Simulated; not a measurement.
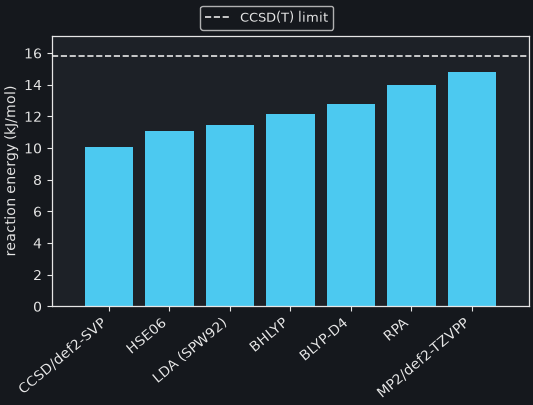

Electronic reaction energy of GaBH₄ ([BH2][GaH2]) + SiNH₅ (N[SiH3]) → BSiNH₆ (B[SiH2]N) + GaH₃ ([GaH3]) (SMILES in brackets) at several levels (functionals in def2-TZVPP unless a basis is named), isolated molecules at PBE0-D4 triple-zeta geometries, minima by their frequencies, no zero-point or thermal terms. The line is frozen-core CCSD(T) at the basis limit (MP2 extrapolated from triple and quadruple zeta, plus CCSD(T) less MP2 in a smaller set). RPA holds a correlation term that converges slowly with the basis, so part of the distance to the limit is basis error. No dispersion term is added to HSE06 and BHLYP. The distance of CCSD/def2-SVP and MP2/def2-TZVPP to the limit includes basis error.

Q: Which level comes closest to the line (CCSD(T) limit), and which misses most?

A: Closest MP2/def2-TZVPP (14.8 kJ/mol), against 15.8 kJ/mol; farthest CCSD/def2-SVP (10.1 kJ/mol).

Q: Give the values.

A:
```tsv
level	kJ/mol	less CCSD(T) limit
CCSD/def2-SVP	10.1	−5.8
HSE06	11.1	−4.7
LDA (SPW92)	11.4	−4.4
BHLYP	12.2	−3.7
BLYP-D4	12.8	−3.0
RPA	14.0	−1.8
MP2/def2-TZVPP	14.8	−1.0
CCSD(T) limit	15.8	0.0
```

Note: no scalar relativity up to krypton; outer-core shells are correlated without core-valence functions, which makes the correlated values less sure.
